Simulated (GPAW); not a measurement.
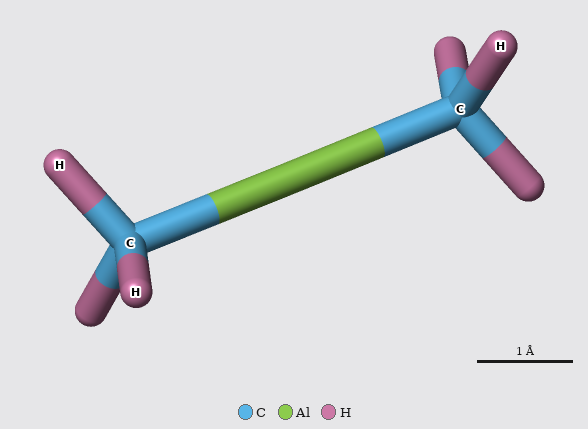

The input geometry (stick view, seen at a tilt). Sticks mark near contacts. Bond lengths as drawn: Al–C 1.96 Å and C–H 1.10 Å.

# Excited-state calculation, with input and output: C$_{2}$H$_{6}$Al (charge +1)

System: C$_{2}$H$_{6}$Al, charge +1.
Method: TDDFT (PBE)/real-space grid, RKS, scalar-relativistic datasets (GPAW 26.7.0).

The geometry comes from this level: GFN2-xTB.

### Input file (c2h6al.py)
```python
import numpy as np
from ase import Atoms
from ase.units import Bohr, Hartree
from gpaw import GPAW
from gpaw.lrtddft import LrTDDFT

# Atomic positions
positions_bohr = np.array(
              [[ -1.779272,   2.547067,  -2.019985],
               [ -0.007994,   0.003326,   0.011943],
               [  1.775247,  -2.546255,   2.025579],
               [ -3.571356,   1.802213,  -2.776688],
               [ -0.616429,   3.150646,  -3.639216],
               [ -2.227023,   4.245440,  -0.900473],
               [  2.358378,  -4.158569,   0.843045],
               [  0.576329,  -3.290693,   3.557315],
               [  3.492119,  -1.753175,   2.898500]])
atoms = Atoms(['C', 'Al', 'C', 'H', 'H', 'H', 'H', 'H', 'H'], positions=positions_bohr * Bohr)
atoms.center(vacuum=4.5)

# Calculator
dft = GPAW(mode='fd',
           xc='PBE',
           maxiter=150,
           h=0.22,
           legacy_gpaw=True,
           convergence={'bands': 16, 'eigenstates': 1e-06},
           charge=1,
           nbands=21,
           symmetry='off',
           poissonsolver={'name': 'fd'},
           txt='c2h6al.txt')
atoms.calc = dft
atoms.get_potential_energy()

# Casida equation
lr = LrTDDFT(dft, restrict={'jend': 15, 'istart': 4}, txt='lr.txt')
lr.diagonalize()
energies = [x.get_energy() * Hartree for x in lr][:8]
strengths = [x.get_oscillator_strength()[0] for x in lr][:8]
for n, (e, f) in enumerate(zip(energies, strengths), 1):
    print(f'{n:3d} {e:8.3f} eV  f = {f:.4f}')
```

Run on 1 thread of AMD EPYC (Zen 3), 189 GiB of memory available, shared host.

Command:
```bash
OMP_NUM_THREADS=1 python c2h6al.py
```

### What the program printed
```
1    5.599 eV  f = 0.0000
  2    5.603 eV  f = 0.0000
  3    6.981 eV  f = 0.1933
  4    7.520 eV  f = 0.0000
  5    7.623 eV  f = 0.0003
  6    7.623 eV  f = 0.0004
  7    7.673 eV  f = 0.0000
  8    7.679 eV  f = 0.0001
```

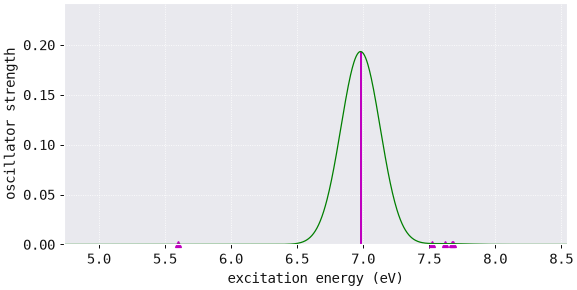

Computed excitations as sticks (degenerate states added up, dark ones marked on the axis), with a Gaussian envelope of 0.35 eV full width at half maximum, scaled to the tallest. Of the 8 states the lowest lies at 5.60 eV (f = 0.000); the strongest line is at 6.98 eV, or 178 nm (f = 0.193).

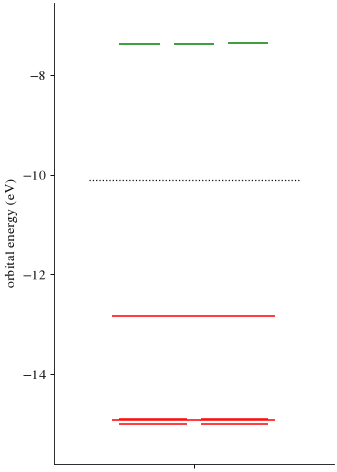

Orbital energies near the frontier; the dotted line parts filled from empty levels, and levels within 0.02 eV of each other stand side by side. Highest filled −12.83 eV, lowest empty −7.38 eV, 5.45 eV apart.

### Summary

- outcome: converged
- energy relative to the program's reference atoms: −35.4602 eV
- HOMO: −12.83 eV
- LUMO: −7.38 eV
- lowest excitation: 5.60 eV
- wall time: 9.3 min
- peak memory: 0.53 GiB

### Notes

On so coarse a grid the energy depends on the position of the molecule, which gives spurious forces.
